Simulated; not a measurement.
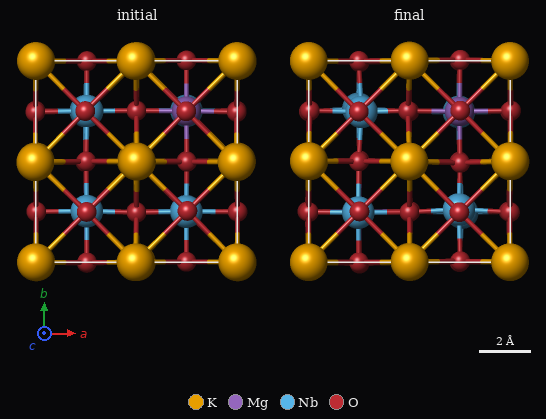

The structure of a defect cell of composition K8Mg2Nb6O24 before (left) and after (right) a relaxation, at one scale.

A ball-and-stick model of the cell of the calculation, seen along the c axis.

The atoms of the start lie slightly off their symmetric places, so part of the fall in energy undoes that.

All numbers below come from an electronic-structure code, DFT, PBEsol, PAW, plane waves. Set-up: plane-wave cutoff 420 eV; k-point mesh 1 × 1 × 1; mesh shifted by (0.25, 0.25, 0.25); collinear spin; atoms relaxed in a fixed cell; force threshold 0.03 eV/Å; at most 80 steps.

**What changed between the two?**

Over 10 geometry steps the energy falls by 0.865 eV per cell of the calculation. Largest force component: 2.2 eV/Å at the start, 0.029 eV/Å at the end. The largest moves, 0.13 Å, are those of Nb atoms. By element the largest moves are Nb 0.13 Å, O 0.09 Å, K 0.05 Å, Mg 0.04 Å. The cell doesn't change. Near-neighbour distances that change, for instance: Nb–O 2.031 → 1.843 Å, Nb–O 2.008 → 1.844 Å, Nb–O 1.973 → 1.844 Å, K–Nb 3.413 → 3.539 Å. Bond angles that change, for instance: O–Nb–O 92.1° → 85.5°, O–Nb–O 179.6° → 173.8°, O–Nb–O 88.9° → 94.6°.

Limits of the set-up: the periodic images lie only 8.0 Å apart, so the values are limited by the cell's size.

Run time: the PBEsol relaxation behind this (40 atoms in its input) took 82 s on 7 threads of Arm Neoverse V2. The command was `dft run in.yaml --threads 7 --pin off --max-ram 13300MiB --runs-dir r --events-out ev --progress --plain`. The host was shared, so the time is rough. The program was a development build.
